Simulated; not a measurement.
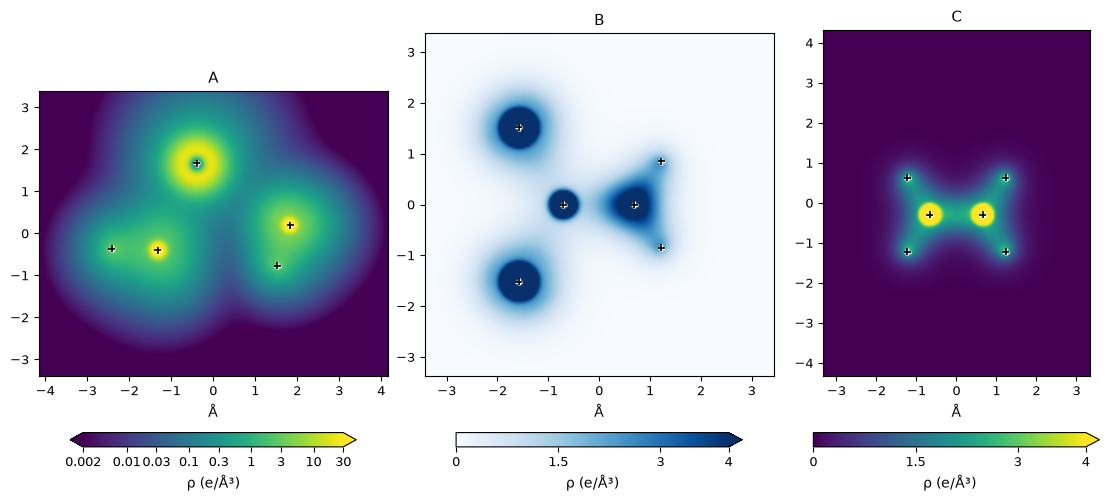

The electron density of 3 systems, each on a plane through atoms (crosses mark nuclei in the plane).

Method: RKS PBE0-D4/def2-TZVPP.

System 1: CH3In···NH3, the plane of atoms In1, C4 and H9. The product side of a reaction path; geometry: PBE0-D4/def2-TZVP; core potentials replace the inner electrons of In.

```
atom    x (Å)    y (Å)    z (Å)
  In  -1.0793  -1.0273  -1.1342
   N  -0.1797  -0.8695   1.3720
   H   0.4230  -0.0549   1.3962
   C   0.1779   0.8436  -1.3201
   H   0.3633  -1.6750   1.6594
   H  -0.9152  -0.7397   2.0565
   H   1.2269   0.6330  -1.0741
   H  -0.1744   1.6195  -0.6280
   H   0.1576   1.2703  -2.3277
```

System 2: BCl2H2N···HCl, the plane of atoms Cl3, B1 and Cl4. The product side of a reaction path; geometry: PBE0-D4/def2-TZVP.

```xyz
8

B    -0.5201    0.1530   -0.9777
Cl    2.3821    0.3535    1.6511
Cl    0.1202   -0.8395   -2.2737
Cl   -0.9624    1.8225   -1.2809
H     1.2628    0.1232    1.0470
N    -0.6435   -0.3770    0.3088
H    -0.5175   -1.3605    0.4858
H    -1.1216    0.1247    1.0397
```

System 3: H4OSi···C2H4, the plane of atoms H9, C3 and H10. The product side of a reaction path; geometry: PBE0-D4/def2-TZVP.

```xyz
12

Si    0.3499    1.2060    1.8265
O     1.3039    0.7410    0.5727
C    -0.2964   -1.5852   -1.1557
C    -0.6122   -0.4877   -1.8296
H     0.8848    0.2010   -0.1080
H    -0.8192    2.0091    1.3674
H     1.1966    2.0308    2.7197
H    -0.1818    0.0379    2.5849
H     0.5507   -2.2019   -1.4366
H    -0.8765   -1.9146   -0.3000
H    -0.0359   -0.1613   -2.6887
H    -1.4640    0.1249   -1.5528
```

Match each panel to its system.

Answer. Panel A is system 1, CH3In···NH3: the plane holds In, N, H and C. In1···N2 (2.67 Å): the density falls to about 0.2 e/Å³ on the way. Panel B is system 2, BCl2H2N···HCl: the plane holds B, Cl, N and H. B–N (1.40 Å): the density is about 2 e/Å³ at the midpoint. Panel C is system 3, H4OSi···C2H4: the plane holds C and H. C–C (1.33 Å): ρ at the midpoint is about 2.4 e/Å³.

Timing: 3 timed runs behind this (PBE0-D4/def2-TZVPP; inputs of 8 to 12 atoms) took 1.8 to 3.2 s of wall time each, on 4 threads of Arm Neoverse V1. Launch command: `dft run in.yaml --threads 4 --pin off --events-out ev --progress --plain --max-ram 9574MiB`. The hosts were shared, and the program was a development build.
